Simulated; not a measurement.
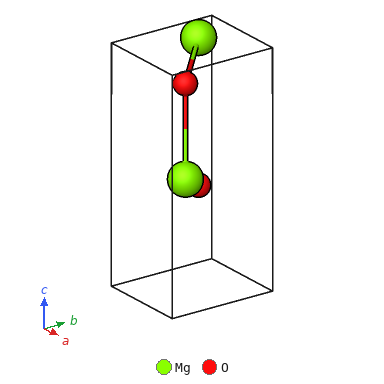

System: MgO, space group P6_3mc (No. 186) (cell built by us, not taken from a database). The picture shows the cell.

Starting cell:
```
CELL_PARAMETERS angstrom
3.35398 0.00000 0.00000
-1.67699 2.90463 0.00000
0.00000 0.00000 5.13505
ATOMIC_POSITIONS crystal
Mg 0.33333 0.66667 0.99088
Mg 0.66667 0.33333 0.49088
O 0.33333 0.66667 0.38412
O 0.66667 0.33333 0.88412
```

How it was computed, with an electronic-structure code: Born effective charges by linear response at the zone centre, in units of the proton charge, Cartesian axes of the given cell; DFT, r2SCAN, plane waves, PAW. Level: r2SCAN, no spin polarisation.

- periodic directions: 3
- potentials: PAW
- wave cutoff: 500 eV
- k mesh: 9×9×4

Predict the mean Born effective charge of each atom. The cases: Mg 1; Mg 2; O 1; O 2.

All are equal in size, 1.85 e, and the charges add up to 0.00 e. The diagonal components of each atom differ by at most 0.09 e. The Born charge xx, in e, is 1.82 for Mg 1, 1.82 for Mg 2, −1.82 for O 1 and −1.82 for O 2. The Born charge zz, in e, is 1.91 for Mg 1, 1.91 for Mg 2, −1.91 for O 1 and −1.91 for O 2.

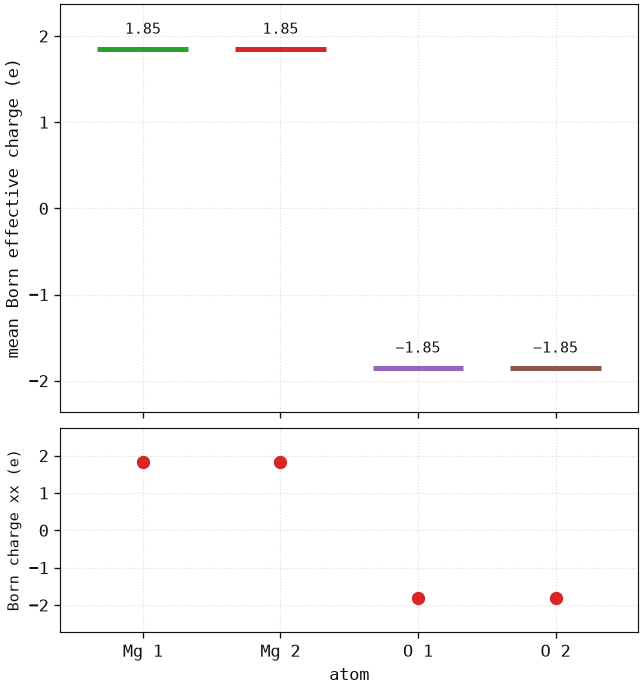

Timing: the run behind this (4 atoms in its input) took 64 s of wall time on 2 threads of AMD EPYC 7R13 (Zen 3), with a peak memory of 1.2 GiB. Launch command: `dft run input.yaml --threads 2 --pin off --max-ram 20275MiB --backend cpu --events-out ev --progress --plain --runs-dir out`. The host was shared, so the time is rough. The program was a development build.
